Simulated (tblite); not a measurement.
## Geometry relaxation of C3H16Si4 (part 1 of 3)

System: C3H16Si4, SMILES [SiH3]C[SiH2]C[SiH2]C[SiH3].
Method: GFN2-xTB geometry optimisation, gas phase (tblite 0.8.0).

It belongs to a series of runs on one base structure; here: constitutional isomer.

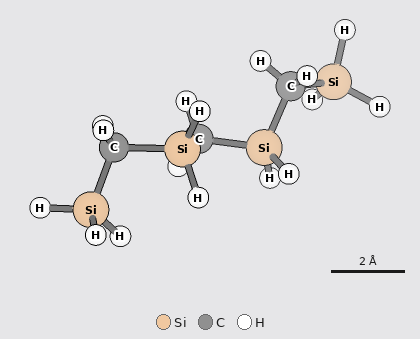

Figure 1. The starting structure (ball-and-stick view, seen at a tilt).

Input file:
```
{"job": {"kind": "relax", "xc": "GFN2-xTB", "basis": "xTB"}, "charge": 0, "multiplicity": 1}
Si    -4.040100     0.021300    -0.581800
C     -2.882500     1.170800     0.292600
Si    -1.433900     0.156300     0.983200
C     -0.124200     0.193700    -0.345700
Si     1.299800    -0.944300     0.035900
C      2.717700     0.136000     0.568200
Si     4.345300    -0.351000    -0.179300
H     -4.882400     0.796200    -1.493500
H     -3.284600    -1.015100    -1.306700
H     -4.861000    -0.662800     0.430400
H     -3.346400     1.711300     1.136200
H     -2.442700     1.847800    -0.441300
H     -1.913500    -1.226900     1.208200
H     -1.024900     0.793400     2.225500
H      0.204400     1.259600    -0.431200
H     -0.620700    -0.162100    -1.265800
H      1.608300    -1.732400    -1.160700
H      0.971700    -1.932500     1.087000
H      2.730300     0.130100     1.679300
H      2.501400     1.168100     0.220500
H      5.309400     0.721800     0.161200
H      4.274200    -0.450400    -1.641400
H      4.889600    -1.601800     0.375100
```

The first line tells a small driver script what to run in tblite; the rest is the geometry in Å.

Machine: 1 CPU thread, shared host.

Launched with:
```bash
OMP_NUM_THREADS=1 python <driver script> task.json out
```

The program's output:
```
step      E/eV     max force
  0    -583.77223    1.215
  1    -583.87437    0.577
  2    -583.91629    0.470
  3    -583.95728    0.509
  4    -583.98985    0.410
  5    -584.00528    0.244
  6    -584.01532    0.216
  7    -584.02583    0.253
  8    -584.03737    0.309
  9    -584.04713    0.261
 10    -584.05409    0.184
 11    -584.05903    0.159
 12    -584.06321    0.182
 13    -584.06741    0.160
 14    -584.07150    0.211
 15    -584.07602    0.228
 16    -584.08158    0.207
 17    -584.08778    0.232
 18    -584.09323    0.158
 19    -584.09718    0.161
 20    -584.10024    0.147
 21    -584.10350    0.129
 22    -584.10763    0.131
 23    -584.11273    0.149
 24    -584.11815    0.173
 25    -584.12247    0.170
 26    -584.12508    0.091
 27    -584.12677    0.093
 28    -584.12843    0.078
 29    -584.13011    0.104
 30    -584.13138    0.079
 31    -584.13214    0.049
 32    -584.13273    0.061
 33    -584.13341    0.060
 34    -584.13419    0.072
 35    -584.13487    0.062
 36    -584.13538    0.047
 37    -584.13586    0.047
 38    -584.13644    0.061
 39    -584.13712    0.066
 40    -584.13781    0.066
 41    -584.13851    0.060
 42    -584.13933    0.069
 43    -584.14033    0.081
 44    -584.14142    0.087
 45    -584.14254    0.097
 46    -584.14385    0.087
 47    -584.14558    0.116
 48    -584.14765    0.125
 49    -584.14964    0.083
 50    -584.15130    0.089
 51    -584.15301    0.123
 52    -584.15534    0.143
 53    -584.15841    0.138
 54    -584.16144    0.153
 55    -584.16294    0.258
 56    -584.16735    0.159
 57    -584.17149    0.169
 58    -584.17664    0.176
 59    -584.18119    0.139
 60    -584.18406    0.093
 61    -584.18499    0.099
 62    -584.18643    0.083
 63    -584.18762    0.081
 64    -584.19071    0.079
 65    -584.19196    0.089
 66    -584.19426    0.087
 67    -584.19561    0.070
 68    -584.19695    0.089
 69    -584.19809    0.076
 70    -584.19944    0.079
 71    -584.20098    0.085
 72    -584.20280    0.106
 73    -584.20452    0.106
 74    -584.20437    0.149
 75    -584.20672    0.103
 76    -584.20749    0.083
 77    -584.20880    0.076
 78    -584.20979    0.090
 79    -584.21109    0.078
 80    -584.21218    0.080
 81    -584.21345    0.068
 82    -584.21496    0.104
 83    -584.21678    0.118
 84    -584.21819    0.072
 85    -584.21811    0.128
 86    -584.21959    0.070
 87    -584.22010    0.061
 88    -584.22122    0.058
 89    -584.22187    0.052
 90    -584.22246    0.045
 91    -584.22286    0.047
 92    -584.22332    0.036
 93    -584.22378    0.038
 94    -584.22419    0.057
 95    -584.22457    0.051
 96    -584.22493    0.039
 97    -584.22528    0.038
 98    -584.22566    0.042
 99    -584.22606    0.061
100    -584.22642    0.058
101    -584.22673    0.035
102    -584.22696    0.032
103    -584.22714    0.032
104    -584.22733    0.034
105    -584.22755    0.032
106    -584.22782    0.037
107    -584.22807    0.031
108    -584.22825    0.026
109    -584.22840    0.027
110    -584.22857    0.031
111    -584.22880    0.045
112    -584.22908    0.045
113    -584.22934    0.034
114    -584.22957    0.028
115    -584.22979    0.026
116    -584.23002    0.029
117    -584.23032    0.039
118    -584.23070    0.043
119    -584.23113    0.039
120    -584.23159    0.042
121    -584.23207    0.056
122    -584.23253    0.059
123    -584.23296    0.046
124    -584.23329    0.033
125    -584.23349    0.031
126    -584.23366    0.027
127    -584.23384    0.028
128    -584.23403    0.034
129    -584.23422    0.031
130    -584.23442    0.034
131    -584.23464    0.035
132    -584.23482    0.034
133    -584.23500    0.032
134    -584.23515    0.024
135    -584.23534    0.028
136    -584.23547    0.032
137    -584.23570    0.029
138    -584.23587    0.026
139    -584.23599    0.020
140    -584.23608    0.016
141    -584.23618    0.025
142    -584.23629    0.026
143    -584.23638    0.021
144    -584.23646    0.014
145    -584.23655    0.017
146    -584.23666    0.019
147    -584.23678    0.024
148    -584.23691    0.025
149    -584.23702    0.024
150    -584.23713    0.024
151    -584.23725    0.024
152    -584.23734    0.020
153    -584.23741    0.017
154    -584.23746    0.017
155    -584.23752    0.017
156    -584.23758    0.016
157    -584.23766    0.020
158    -584.23774    0.021
159    -584.23783    0.031
160    -584.23794    0.034
161    -584.23807    0.026
162    -584.23820    0.022
163    -584.23830    0.022
164    -584.23838    0.022
165    -584.23851    0.028
166    -584.23869    0.041
167    -584.23890    0.040
168    -584.23907    0.025
169    -584.23918    0.025
170    -584.23927    0.028
171    -584.23940    0.026
172    -584.23956    0.032
173    -584.23970    0.029
174    -584.23982    0.019
175    -584.23992    0.020
176    -584.24002    0.022
177    -584.24013    0.030
178    -584.24024    0.028
179    -584.24033    0.015
180    -584.24038    0.012
181    -584.24042    0.020
182    -584.24046    0.023
183    -584.24051    0.018
184    -584.24055    0.013
185    -584.24059    0.017
186    -584.24063    0.028
187    -584.24069    0.035
188    -584.24078    0.035
189    -584.24088    0.026
190    -584.24096    0.022
191    -584.24102    0.017
192    -584.24107    0.016
193    -584.24114    0.022
194    -584.24120    0.017
195    -584.24127    0.017
196    -584.24133    0.022
197    -584.24140    0.022
198    -584.24147    0.028
199    -584.24155    0.025
200    -584.24162    0.019
201    -584.24168    0.016
202    -584.24173    0.014
203    -584.24178    0.014
204    -584.24183    0.016
205    -584.24189    0.017
206    -584.24196    0.020
207    -584.24203    0.021
208    -584.24212    0.022
209    -584.24221    0.020
210    -584.24230    0.020
211    -584.24238    0.021
212    -584.24244    0.018
213    -584.24249    0.014
214    -584.24254    0.014
215    -584.24260    0.014
216    -584.24266    0.016
217    -584.24272    0.021
218    -584.24279    0.023
219    -584.24286    0.027
220    -584.24292    0.021
221    -584.24297    0.011
222    -584.24299    0.011
223    -584.24302    0.010
224    -584.24304    0.010
```

Trajectory as extended XYZ (Å, eV, eV/Å), 21 of the 225 frames kept, from step=0 to step=224:
```
23
Properties=species:S:1:pos:R:3:forces:R:3 step=0 energy=-583.77223
Si   -4.0401    0.0213   -0.5818   -0.7720  -0.5580  -0.2230
C    -2.8825    1.1708    0.2926    0.6590   0.3010   0.6630
Si   -1.4339    0.1563    0.9832   -0.6820  -0.2140   0.3930
C    -0.1242    0.1937   -0.3457   -0.2850   0.5820  -0.4310
Si    1.2998   -0.9443    0.0359   -0.1470  -0.9540  -0.0540
C     2.7177    0.1360    0.5682   -0.3240   0.8170   0.7050
Si    4.3453   -0.3510   -0.1793    1.2150  -0.0250  -0.0130
H    -4.8824    0.7962   -1.4935   -0.0740  -0.0690  -0.0880
H    -3.2846   -1.0151   -1.3067   -0.1250   0.1260  -0.0790
H    -4.8610   -0.6628    0.4304   -0.0050   0.0460  -0.1330
H    -3.3464    1.7113    1.1362    0.1060  -0.0150  -0.7540
H    -2.4427    1.8478   -0.4413   -0.3120   0.3470   0.3060
H    -1.9135   -1.2269    1.2082    0.2320   0.1960   0.1300
H    -1.0249    0.7934    2.2255    0.2210  -0.0170   0.2610
H     0.2044    1.2596   -0.4312   -0.2500  -0.9120  -0.3750
H    -0.6207   -0.1621   -1.2658    0.3400   0.5570   0.2330
H     1.6083   -1.7324   -1.1607    0.0470  -0.0640  -0.1150
H     0.9717   -1.9325    1.0870    0.0640   0.1220  -0.0970
H     2.7303    0.1301    1.6793    0.2220   0.2470  -0.7000
H     2.5014    1.1681    0.2205    0.1580  -0.4480   0.4590
H     5.3094    0.7218    0.1612   -0.0720  -0.1460  -0.0990
H     4.2742   -0.4504   -1.6414   -0.0510  -0.0050   0.0820
H     4.8896   -1.6018    0.3751   -0.1680   0.0870  -0.0720
23
Properties=species:S:1:pos:R:3:forces:R:3 step=11 energy=-584.05903
Si   -4.1043    0.0202   -0.5984    0.0490   0.0650  -0.0170
C    -2.9009    1.1853    0.3044   -0.0780  -0.1160  -0.0570
Si   -1.4565    0.1794    1.0307    0.0200   0.0510   0.0220
C    -0.1523    0.1582   -0.3502   -0.0280  -0.0400   0.1510
Si    1.3147   -0.9926    0.0132   -0.0160   0.1010  -0.0140
C     2.7447    0.1389    0.5694    0.0500  -0.0920  -0.0770
Si    4.4337   -0.3222   -0.1575   -0.0970  -0.0260  -0.0450
H    -4.9525    0.7681   -1.5305   -0.0490   0.0200   0.0200
H    -3.3570   -0.9835   -1.3648   -0.0330   0.0250  -0.0270
H    -4.9227   -0.6692    0.4011   -0.0390   0.0140  -0.0250
H    -3.4417    1.7453    1.0665    0.0610  -0.0520  -0.0020
H    -2.5000    1.9205   -0.3971   -0.0800  -0.0380   0.0740
H    -1.8580   -1.2077    1.3191   -0.0210   0.0750   0.0330
H    -0.9490    0.7528    2.2911   -0.0020   0.0330  -0.1180
H     0.2211    1.1731   -0.4874   -0.0350  -0.0050  -0.0670
H    -0.6476   -0.1155   -1.2827    0.0650  -0.0340   0.0710
H     1.6361   -1.7654   -1.1969    0.0400   0.0220   0.0170
H     0.9909   -1.9483    1.0795    0.0350  -0.0270  -0.0060
H     2.8162    0.1484    1.6561   -0.0460  -0.0100  -0.0050
H     2.5124    1.1616    0.2703    0.0310  -0.0020   0.0380
H     5.4014    0.7339    0.1492    0.0620  -0.0190   0.0170
H     4.2938   -0.4445   -1.6106    0.0680   0.0290  -0.0160
H     4.8728   -1.6097    0.3814    0.0420   0.0240   0.0320
23
Properties=species:S:1:pos:R:3:forces:R:3 step=22 energy=-584.10763
Si   -4.1715    0.0340   -0.6353    0.0210   0.0090   0.0160
C    -2.9493    1.1499    0.3122   -0.1170  -0.0280  -0.0520
Si   -1.4636    0.2097    1.0542   -0.0360   0.0550  -0.0890
C    -0.1579    0.1348   -0.3201    0.0560  -0.0920  -0.0260
Si    1.3416   -0.9877    0.0142    0.0720   0.0320  -0.0030
C     2.7923    0.1293    0.5566   -0.0740  -0.0510   0.0030
Si    4.4865   -0.3279   -0.1697   -0.1140   0.0170   0.0610
H    -5.0512    0.8100   -1.5271    0.0940  -0.0050   0.0900
H    -3.4361   -0.9405   -1.4555   -0.0600   0.0580   0.0370
H    -5.0128   -0.6681    0.3421    0.0420  -0.0020  -0.0590
H    -3.4965    1.6686    1.0992    0.0160  -0.0140   0.0000
H    -2.5881    1.9276   -0.3643    0.0170  -0.0400   0.0700
H    -1.8841   -1.1429    1.4420    0.0130  -0.0010   0.0260
H    -0.9014    0.8687    2.2438   -0.0490   0.0550  -0.0260
H     0.1904    1.1472   -0.5370   -0.0330  -0.0710   0.0060
H    -0.6492   -0.2124   -1.2282   -0.0300   0.0030  -0.0100
H     1.6897   -1.7328   -1.2105   -0.0300   0.0470   0.0380
H     1.0497   -1.9835    1.0611    0.0210   0.0700  -0.0670
H     2.8440    0.0992    1.6464    0.0730   0.0540  -0.0550
H     2.5611    1.1646    0.2941    0.0500  -0.0800   0.0240
H     5.4841    0.6899    0.1597    0.0470   0.0880   0.0430
H     4.3982   -0.4120   -1.6289    0.0050  -0.0310   0.0050
H     4.9195   -1.5987    0.4070    0.0170  -0.0710  -0.0330
23
Properties=species:S:1:pos:R:3:forces:R:3 step=34 energy=-584.13419
Si   -4.2158    0.0425   -0.6491   -0.0370  -0.0270  -0.0070
C    -3.0002    1.1228    0.3286    0.0170   0.0140   0.0070
Si   -1.4793    0.2281    1.0459    0.0250  -0.0120  -0.0010
C    -0.1736    0.0819   -0.3262    0.0130  -0.0090  -0.0180
Si    1.3738   -0.9774    0.0093   -0.0270  -0.0480  -0.0080
C     2.8319    0.1184    0.5610   -0.0090   0.0010  -0.0090
Si    4.5306   -0.3373   -0.1537    0.0490  -0.0030   0.0090
H    -5.0776    0.8953   -1.4788    0.0110  -0.0150   0.0160
H    -3.5085   -0.8987   -1.5248   -0.0030   0.0360   0.0080
H    -5.0598   -0.7109    0.2843    0.0310   0.0030  -0.0220
H    -3.5440    1.6063    1.1394   -0.0210  -0.0160   0.0180
H    -2.6539    1.9322   -0.3140    0.0150   0.0200  -0.0260
H    -1.8763   -1.0915    1.5551    0.0320   0.0120  -0.0080
H    -0.9308    1.0175    2.1582    0.0250   0.0150   0.0370
H     0.1503    1.0889   -0.5958   -0.0250  -0.0120  -0.0190
H    -0.6691   -0.3149   -1.2125   -0.0020  -0.0110   0.0060
H     1.7214   -1.6830   -1.2381   -0.0030   0.0180   0.0310
H     1.1032   -1.9918    1.0392    0.0060   0.0220  -0.0260
H     2.9001    0.0953    1.6489   -0.0200   0.0150  -0.0050
H     2.6202    1.1554    0.2989   -0.0080   0.0090  -0.0010
H     5.5171    0.6911    0.2145   -0.0500  -0.0520  -0.0030
H     4.4718   -0.4126   -1.6171   -0.0080   0.0130   0.0370
H     4.9638   -1.6307    0.3828   -0.0110   0.0270  -0.0120
23
Properties=species:S:1:pos:R:3:forces:R:3 step=45 energy=-584.14254
Si   -4.2131    0.0468   -0.6516    0.0360   0.0200   0.0010
C    -3.0007    1.1200    0.3431    0.0040   0.0000   0.0190
Si   -1.4544    0.2620    1.0513    0.0420  -0.0440  -0.0140
C    -0.1905    0.0592   -0.3516    0.0310  -0.0130  -0.0090
Si    1.3680   -0.9776   -0.0044    0.0330   0.0110   0.0010
C     2.8153    0.1243    0.5597    0.0550  -0.0150  -0.0310
Si    4.5239   -0.3516   -0.1269    0.0060   0.0190  -0.0050
H    -5.0945    0.9223   -1.4355   -0.0050  -0.0190   0.0150
H    -3.5020   -0.8404   -1.5762    0.0100   0.0050  -0.0040
H    -5.0316   -0.7574    0.2600    0.0280   0.0020  -0.0080
H    -3.5550    1.5718    1.1651   -0.0080   0.0270   0.0140
H    -2.6716    1.9487   -0.2859   -0.0170   0.0020   0.0070
H    -1.7927   -1.0584    1.5904   -0.0510  -0.0360   0.0340
H    -0.8976    1.0710    2.1499    0.0150   0.0120  -0.0520
H     0.1125    1.0511   -0.6891    0.0080  -0.0060  -0.0300
H    -0.7037   -0.3985   -1.1978   -0.0310   0.0220   0.0150
H     1.7421   -1.6727   -1.2484   -0.0170   0.0010  -0.0010
H     1.1147   -1.9967    1.0210   -0.0260  -0.0150   0.0020
H     2.8651    0.1240    1.6489   -0.0250   0.0120  -0.0220
H     2.6173    1.1573    0.2693   -0.0090  -0.0140   0.0160
H     5.5032    0.6674    0.2795   -0.0200  -0.0390  -0.0080
H     4.4749   -0.3889   -1.5941    0.0110   0.0010   0.0700
H     4.9657   -1.6568    0.3791   -0.0680   0.0680  -0.0120
```

Timing: a run of the GFN2-xTB geometry optimisation behind this (23 atoms in its input) took 2.1 s (wall time) on one thread of Intel Xeon 6975P-C, with a peak memory of 0.18 GiB. The machine was shared with other jobs, which can slow a run.
